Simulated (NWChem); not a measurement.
# B97-3/jorge-TZP-DKH (DKH2) run of BH2SCl (SMILES SBCl)

Aim: the energy change on altering one bond length of BH2SCl at B97-3/jorge-TZP-DKH (DKH2), from 2 runs. 

Program for the calculation: NWChem 7.3.0.

### Step 1. The system as given

BH2SCl has 5 atoms, charge 0, and is taken as a singlet. SMILES: `SBCl`. The shape is that of a PBE0-D4/def2-TZVP optimisation. This is one conformer, not always the lowest.

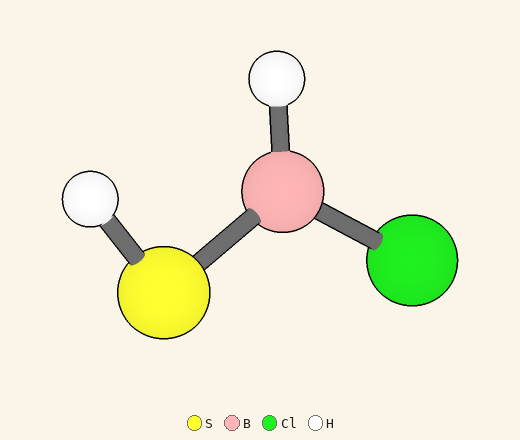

Viewed from a chosen angle; sulfur yellow, boron pink, chlorine green, hydrogen white.

### Step 2. The charge distribution at B97-3/jorge-TZP-DKH (DKH2)

Input file bclh2s.nw:

```
echo
start bclh2s
title "BClH2S"
memory stack 880 mb heap 220 mb global 1100 mb
charge 0
geometry units angstroms noautosym nocenter noautoz
  S       -1.294500      -0.008800      -0.323500
  B        0.402900      -0.217800       0.164700
  Cl       0.888700      -1.738900       0.868900
  H       -1.157600       1.248200      -0.777100
  H        1.210400       0.643400       0.025700
end
basis spherical bse
  * library jorge-TZP-DKH
end
relativistic
  douglas-kroll dkh
end
dft
  xc becke97-3
  grid fine
  mulliken
end
property
  mulliken
  efield
  efieldgrad
  octupole
  moldenfile
  molden_norm janpa
end
task dft property
```

Run with:

```
nwchem bclh2s.nw > bclh2s.out
```

The log of the run:

```text
============================== echo of input deck ==============================
echo
start bclh2s
title "BClH2S"
memory stack 880 mb heap 220 mb global 1100 mb
charge 0
geometry units angstroms noautosym nocenter noautoz
  S       -1.294500      -0.008800      -0.323500
  B        0.402900      -0.217800       0.164700
  Cl       0.888700      -1.738900       0.868900
  H       -1.157600       1.248200      -0.777100
  H        1.210400       0.643400       0.025700
end
basis spherical bse
  * library jorge-TZP-DKH
end
relativistic
  douglas-kroll dkh
end
dft
  xc becke97-3
  grid fine
  mulliken
end
property
  mulliken
  efield
  efieldgrad
  octupole
  moldenfile
  molden_norm janpa
end
task dft property
================================================================================

             Northwest Computational Chemistry Package (NWChem) 7.3.0
             --------------------------------------------------------

           Job information
           ---------------

    nwchem branch   = 7.3.0
    use scalapack   = T
    input           = bclh2s.nw
    prefix          = bclh2s.
    data base       = ./bclh2s.db
    status          = startup
    nproc           =        1

           Memory information
           ------------------

    heap     =     28835834 doubles =      220.0 Mbytes
    stack    =    115343359 doubles =      880.0 Mbytes
    global   =    144179200 doubles =     1100.0 Mbytes (distinct from heap & stack)
    total    =    288358393 doubles =     2200.0 Mbytes
    verify   = yes
    hardfail = no

           Directory information
           ---------------------

  0 permanent = .
  0 scratch   = .

                                NWChem Input Module
                                -------------------

                                      BClH2S
                                      ------

 Scaling coordinates for geometry "geometry" by  1.889725989
 (inverse scale =  0.529177249)

                             Geometry "geometry" -> ""
                             -------------------------

 Output coordinates in angstroms (scale by  1.889725989 to convert to a.u.)

  No.       Tag          Charge          X              Y              Z
 ---- ---------------- ---------- -------------- -------------- --------------
    1 S                   16.0000    -1.29450000    -0.00880000    -0.32350000
    2 B                    5.0000     0.40290000    -0.21780000     0.16470000
    3 Cl                  17.0000     0.88870000    -1.73890000     0.86890000
    4 H                    1.0000    -1.15760000     1.24820000    -0.77710000
    5 H                    1.0000     1.21040000     0.64340000     0.02570000

      Atomic Mass
      -----------

      S                 31.972070
      B                 11.009310
      Cl                34.968850
      H                  1.007825

 Effective nuclear repulsion energy (a.u.)     115.9794398726

            Nuclear Dipole moment (a.u.)
            ----------------------------
        X                 Y               Z
 ---------------- ---------------- ----------------
    -6.6835828764   -54.6121362070    18.2687370220

            XYZ format geometry
            -------------------
     5
 geometry
 S                    -1.29450000    -0.00880000    -0.32350000
 B                     0.40290000    -0.21780000     0.16470000
 Cl                    0.88870000    -1.73890000     0.86890000
 H                    -1.15760000     1.24820000    -0.77710000
 H                     1.21040000     0.64340000     0.02570000

 ==============================================================================
                                internuclear distances
 ------------------------------------------------------------------------------
       center one      |      center two      | atomic units |  angstroms
 ------------------------------------------------------------------------------
    2 B                |   1 S                |     3.36094  |     1.77854
    3 Cl               |   2 B                |     3.29791  |     1.74518
    4 H                |   1 S                |     2.53853  |     1.34333
    5 H                |   2 B                |     2.24635  |     1.18871
 ------------------------------------------------------------------------------
                         number of included internuclear distances:          4
 ==============================================================================

 ==============================================================================
                                 internuclear angles
 ------------------------------------------------------------------------------
        center 1       |       center 2       |       center 3       |  degrees
 ------------------------------------------------------------------------------
    2 B                |   1 S                |   4 H                |    96.05
    1 S                |   2 B                |   3 Cl               |   118.61
    1 S                |   2 B                |   5 H                |   122.08
    3 Cl               |   2 B                |   5 H                |   119.31
 ------------------------------------------------------------------------------
                            number of included internuclear angles:          4
 ==============================================================================

[... 17 lines left out ...]
  convergence criterion.
[... 30 lines left out ...]
  convergence criterion.
[... 15 lines left out ...]
          Convergence on energy requested:  1.00D-07
          Convergence on density requested:  1.00D-05
          Convergence on gradient requested:  5.00D-04
[... 21 lines left out ...]
          Spatial weights used:  Erf1
[... 1 line left out ...]
          Convergence Information
[... 1 line left out ...]
          Convergence aids based upon iterative change in
          total energy or number of iterations.
[... 26 lines left out ...]
 Total energy =    -885.680975
 1-e energy   =   -1450.762059
 2-e energy   =     449.101644
[... 26 lines left out ...]
   convergence    iter        energy       DeltaE   RMS-Dens  Diis-err    time
[... 11 lines left out ...]
         Total DFT energy =     -886.961305013109
      One electron energy =    -1453.970360913011
           Coulomb energy =      509.958702140899
    Exchange-Corr. energy =      -58.929086113561
 Nuclear repulsion energy =      115.979439872563
[... 5 lines left out ...]
                       DFT Final Molecular Orbital Analysis
[... 1115 lines left out ...]
 Large bond indices
 ------------------
  1   S -  2   B    1.40380
  1   S -  4   H    1.00123
  2   B -  3   Cl   1.22922
  2   B -  5   H    0.95825

                                                                Free electrons             Valency
                              Number of         Sum of          + Bond indices         - Bond indices
                Valency     Free electrons    Bond indices     =Mulliken charge     = Net spin population
     1  S       2.44556       13.70146          2.44556          16.14702                 0.00000
     2  B       3.60183        1.32794          3.60183           4.92977                -0.00000
     3  Cl      1.28493       15.87670          1.28493          17.16162                -0.00000
     4  H       1.02204       -0.15353          1.02204           0.86851                 0.00000
     5  H       0.95341       -0.06033          0.95341           0.89307                -0.00000
 scftyp:RHF
 theory:dft

          --------------
          Electric field
          --------------

 1 a.u. = 0.171524 10**(-8) dyn/esu

   Atom       X         Y         Z                        Electric field (a.u.)
                                              X              Y              Z           Field
  ------------------------------------------------------------------------------------------------
    1 S   -2.44625  -0.01663  -0.61133      -0.009035      -0.014440       0.003414       0.017372
    2 B    0.76137  -0.41158   0.31124       0.003784       0.009461      -0.002753       0.010555
    3 Cl   1.67940  -3.28604   1.64198       0.003269      -0.008415       0.004034       0.009888
    4 H   -2.18755   2.35876  -1.46851       0.000669       0.010925      -0.004057       0.011673
    5 H    2.28732   1.21585   0.04857       0.004591       0.004676      -0.000705       0.006591

          -----------------------
          Electric field gradient
          -----------------------

 1 a.u. = 0.324123 10**(16) esu/cm**3  ( or statvolts/cm**2 ) = 0.97174 10**(22) v/m**2

 ------------------------------------------------------------
   Atom      X         Y         Z
 ------------------------------------------------------------
    1 S   -2.44625  -0.01663  -0.61133
 ------------------------------------------------------------

 Electric field gradient in molecular frame (a.u.)
         XX             YY             ZZ             XY             XZ             YZ
 ------------------------------------------------------------------------------------------
        0.383345      -1.138072       0.754726       0.456868      -0.383863       1.032714

 Principal components (a.u.) and orientation
 of principal axis w.r.t. absolute frame                      Asymmetry parameter eta
 --------------------------------------------------------------------------------------
       -1.747124       1.246567       0.500557                       0.426993

       -0.260681      -0.218233       0.940436
        0.877627       0.352317       0.325028
       -0.402264       0.910081       0.099684

 ------------------------------------------------------------
   Atom      X         Y         Z
 ------------------------------------------------------------
    2 B    0.76137  -0.41158   0.31124
 ------------------------------------------------------------

 Electric field gradient in molecular frame (a.u.)
         XX             YY             ZZ             XY             XZ             YZ
 ------------------------------------------------------------------------------------------
        0.197432       0.097203      -0.294635       0.137099       0.083706      -0.148408

 Principal components (a.u.) and orientation
 of principal axis w.r.t. absolute frame                      Asymmetry parameter eta
 --------------------------------------------------------------------------------------
       -0.372065       0.293841       0.078225                       0.579511

       -0.218460       0.807798      -0.547482
        0.351700       0.588505       0.727989
        0.910265      -0.033513      -0.412668

 ------------------------------------------------------------
   Atom      X         Y         Z
 ------------------------------------------------------------
    3 Cl   1.67940  -3.28604   1.64198
 ------------------------------------------------------------

 Electric field gradient in molecular frame (a.u.)
         XX             YY             ZZ             XY             XZ             YZ
 ------------------------------------------------------------------------------------------
        1.323317      -1.325569       0.002251       1.095240      -0.204113       0.933761

 Principal components (a.u.) and orientation
 of principal axis w.r.t. absolute frame                      Asymmetry parameter eta
 --------------------------------------------------------------------------------------
       -2.139833       1.728028       0.411804                       0.615106

       -0.297297       0.929444      -0.218513
        0.864542       0.359178       0.351509
       -0.405193       0.084411       0.910326

 ------------------------------------------------------------
   Atom      X         Y         Z
 ------------------------------------------------------------
    4 H   -2.18755   2.35876  -1.46851
 ------------------------------------------------------------

 Electric field gradient in molecular frame (a.u.)
         XX             YY             ZZ             XY             XZ             YZ
 ------------------------------------------------------------------------------------------
        0.102642      -0.184732       0.082090      -0.029991       0.006482       0.112267

 Principal components (a.u.) and orientation
 of principal axis w.r.t. absolute frame                      Asymmetry parameter eta
 --------------------------------------------------------------------------------------
       -0.228475       0.123980       0.104495                       0.085283

        0.091429      -0.218555       0.971532
        0.935888       0.352185      -0.008847
       -0.340226       0.910054       0.236743

 ------------------------------------------------------------
   Atom      X         Y         Z
 ------------------------------------------------------------
    5 H    2.28732   1.21585   0.04857
 ------------------------------------------------------------

 Electric field gradient in molecular frame (a.u.)
         XX             YY             ZZ             XY             XZ             YZ
 ------------------------------------------------------------------------------------------
       -0.037006      -0.059280       0.096286      -0.149863       0.024980       0.025667

 Principal components (a.u.) and orientation
 of principal axis w.r.t. absolute frame                      Asymmetry parameter eta
 --------------------------------------------------------------------------------------
       -0.202707       0.102497       0.100211                       0.011278

        0.675814       0.704087      -0.218029
        0.727418      -0.589394       0.351394
       -0.118907       0.396075       0.910486

 MOLDEN output will be written to the file ./bclh2s.molden
  do_norm_janpa  T
  do_norm_nwchem  F
  molden scftype: RHF                  spinref:                     1

 Task  times  cpu:       66.5s     wall:       66.5s
 Total times  cpu:       66.5s     wall:       66.5s
```

Wall time 67 s (1 thread of Intel Xeon Platinum 8259CL at 2.50GHz (Skylake/Cascade Lake), shared host); peak memory 0.13 GiB.

Atomic charges (e):

```
atom  Mulliken  Löwdin
  S1    -0.147  +0.640
  B2    +0.070  -0.880
 Cl3    -0.162  +0.480
  H4    +0.131  -0.160
  H5    +0.107  -0.070
```

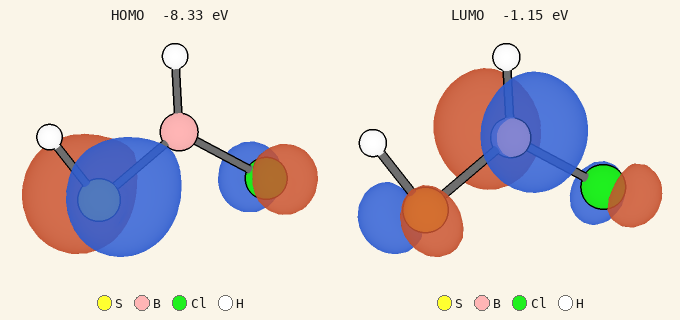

Frontier orbitals of this run, surfaces at ±0.2 Å^-3/2.

(Part 1 of 2 ends here.)
